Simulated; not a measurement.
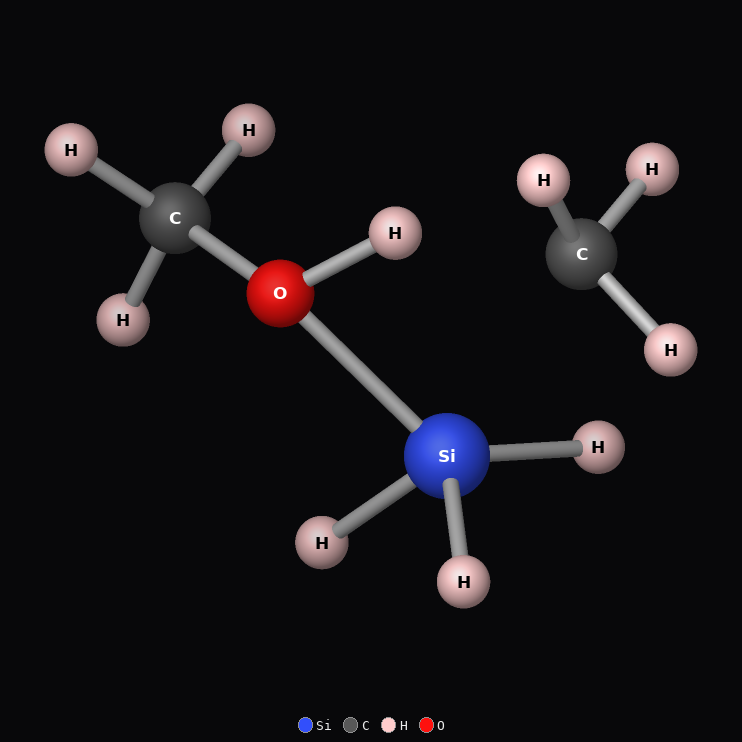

The geometry was computed by a saddle-point search with PBE0-D4/def2-TZVP. Properties computed with RHF-CCSD(T), frozen core/def2-SVP.

What does the calculation give?

The species is C₂H₁₀OSi.
- T1 diagnostic: 0.011

The CCSD(T)/def2-SVP run behind this (14 atoms in its input) took 2.9 s on 8 threads of Arm Neoverse V2. The host was shared, and the program was a development build.
